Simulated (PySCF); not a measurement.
## Run report: SiNH5O2, core-level calculation

System: SiNH5O2, SMILES N[SiH](O)O.
Method: delta-SCF UKS SCAN, pcX-2 on the ionised atom, pcseg-1 elsewhere, non-relativistic (PySCF 2.14.0).

It belongs to a series of runs on one base structure; here: no relativity.

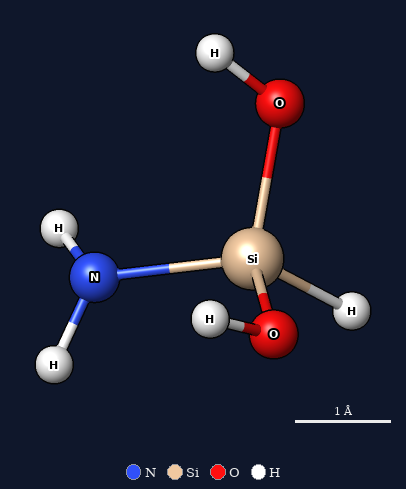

*The structure as given in the input (ball-and-stick view, seen at a tilt).*

Bond lengths as drawn: H–N 1.01 Å, H–O 0.96 Å, H–Si 1.48 Å, N–Si 1.73 Å and O–Si 1.66 Å.

Input
```
{"job": {"kind": "xps", "x2c": false}, "charge": 0, "multiplicity": 1}
N      1.214614     0.034116    -0.362824
Si    -0.276727    -0.096365     0.497918
O     -1.020185     1.382302     0.375921
O     -1.099825    -1.376527    -0.162973
H      1.815890     0.833170    -0.191624
H      1.771924    -0.797802    -0.526682
H     -0.253487    -0.383978     1.948986
H     -0.982116     1.791449    -0.493967
H     -1.119707    -1.406303    -1.124322
```

The first line tells a small driver script what to run in PySCF; the rest is the geometry in Å.

Hardware: 1 CPU thread, shared host.

Launched with:
```bash
OMP_NUM_THREADS=1 python <driver script> task.json out
```

The program's output
```
ground state, core basis on atom 0 (N), 116 functions
  cycle   1  E = -497.52816448  |g| = 9.99e-01
  cycle   2  E = -497.17917067  |g| = 1.67e+00
  cycle   3  E = -497.71530888  |g| = 1.08e-01
  cycle   4  E = -497.71674967  |g| = 7.46e-02
  cycle   5  E = -497.71782906  |g| = 1.03e-02
  cycle   6  E = -497.71785326  |g| = 2.64e-03
  cycle   7  E = -497.71785659  |g| = 6.88e-04
  cycle   8  E = -497.71785568  |g| = 1.17e-04
  E(ground) = -497.75829009 Eh
hole in N 1s of atom 0
  cycle   1  E = -482.15196999  |g| = 1.85e+00
  cycle   2  E = -481.63952653  |g| = 1.99e+00
  cycle   3  E = -482.78667099  |g| = 4.11e-01
  cycle   4  E = -482.80789962  |g| = 3.08e-01
  cycle   5  E = -482.84316684  |g| = 3.57e-02
  cycle   6  E = -482.84364785  |g| = 5.66e-03
  cycle   7  E = -482.84366115  |g| = 3.38e-03
  cycle   8  E = -482.84366411  |g| = 2.21e-03
  cycle   9  E = -482.84366604  |g| = 4.13e-04
  E(ion) = -482.88288109 Eh   <S^2> = 0.7639   hole on atom = 1.000   binding energy = 404.780 eV
ground state, core basis on atom 1 (Si), 127 functions
  cycle   1  E = -497.75997215  |g| = 5.02e-02
  cycle   2  E = -497.76001149  |g| = 4.65e-02
  cycle   3  E = -497.76042478  |g| = 9.65e-03
  cycle   4  E = -497.76043624  |g| = 6.28e-03
  cycle   5  E = -497.76044200  |g| = 6.37e-04
  cycle   6  E = -497.76044415  |g| = 2.93e-04
  E(ground) = -497.76233198 Eh
hole in Si 1s of atom 1
  cycle   1  E = -428.97591775  |g| = 4.32e+00
  cycle   2  E = -429.12158275  |g| = 2.14e+00
  cycle   3  E = -429.60333151  |g| = 9.30e-01
  cycle   4  E = -429.95913009  |g| = 3.42e-01
  cycle   5  E = -429.99624462  |g| = 1.06e-01
  cycle   6  E = -430.00050070  |g| = 4.01e-02
  cycle   7  E = -430.00099101  |g| = 2.14e-02
  cycle   8  E = -430.00120455  |g| = 1.55e-03
  cycle   9  E = -430.00120655  |g| = 6.99e-04
  cycle  10  E = -430.00120477  |g| = 4.63e-04
  E(ion) = -430.00950996 Eh   <S^2> = 0.7520   hole on atom = 1.000   binding energy = 1843.648 eV
hole in Si 2p of atom 1
  cycle   1  E = -493.47424204  |g| = 1.24e+00
  cycle   2  E = -493.35982784  |g| = 1.13e+00
  cycle   3  E = -493.71508869  |g| = 3.90e-01
  cycle   4  E = -493.77516429  |g| = 1.09e-01
  cycle   5  E = -493.77870461  |g| = 3.87e-02
  cycle   6  E = -493.77920153  |g| = 1.97e-02
  cycle   7  E = -493.77936449  |g| = 5.54e-03
  cycle   8  E = -493.77937899  |g| = 4.01e-04
  E(ion) = -493.79129441 Eh   <S^2> = 0.7516   hole on atom = 1.003   binding energy = 108.057 eV
  2p3/2 = 107.885 eV   2p1/2 = 108.504 eV
ground state, core basis on atom 2 (O), 116 functions
  cycle   1  E = -497.73405321  |g| = 6.22e-02
  cycle   2  E = -497.73364092  |g| = 6.15e-02
  cycle   3  E = -497.73417811  |g| = 2.96e-02
  cycle   4  E = -497.73432659  |g| = 4.15e-03
  cycle   5  E = -497.73433160  |g| = 9.04e-04
  cycle   6  E = -497.73433108  |g| = 3.14e-04
  E(ground) = -497.77378506 Eh
hole in O 1s of atom 2
  cycle   1  E = -477.15092798  |g| = 2.21e+00
  cycle   2  E = -476.18382744  |g| = 2.38e+00
  cycle   3  E = -477.76522767  |g| = 6.72e-01
  cycle   4  E = -477.87728067  |g| = 4.11e-01
  cycle   5  E = -477.95203245  |g| = 7.24e-02
  cycle   6  E = -477.95396946  |g| = 2.66e-02
  cycle   7  E = -477.95420753  |g| = 1.23e-02
  cycle   8  E = -477.95426605  |g| = 2.73e-03
  cycle   9  E = -477.95427127  |g| = 7.65e-04
  cycle  10  E = -477.95427031  |g| = 1.89e-04
  E(ion) = -477.99543764 Eh   <S^2> = 0.7615   hole on atom = 1.000   binding energy = 538.196 eV
```

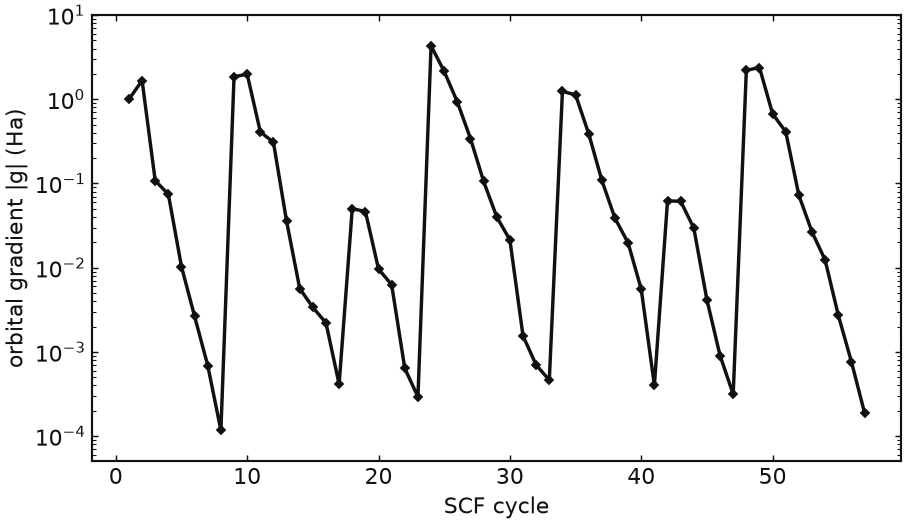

*Convergence of the self-consistent field: orbital gradient |g| against the SCF cycle.*

All cycles printed in the log are drawn one after another.

Summary

| quantity | value |
| --- | --- |
| outcome | converged |
| wall time | 13 s |
| peak memory | 0.45 GiB |

Hardware: one thread of Arm Neoverse V2. The machine was shared with other jobs.
